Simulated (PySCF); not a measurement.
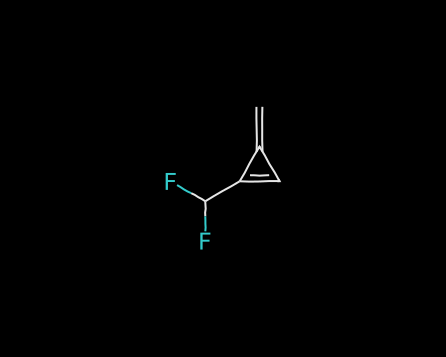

Figure made from data computed with PySCF.

2D structure.

Q: Write the SMILES.

A: C=C1C=C1C(F)F

Q: What is the molecular formula?

A: C5H4F2.

Q: An optimisation with PBE0-D3(BJ)/def2-SVP gave a structure of which point group?

A: C1. Other conformers may differ.

Timing: the PBE0-D3(BJ)/def2-SVP geometry optimisation behind this (11 atoms in its input) took 80 s on one thread of Arm Neoverse N1, with a peak memory of 0.5 GiB. The host was shared, so the time is rough.
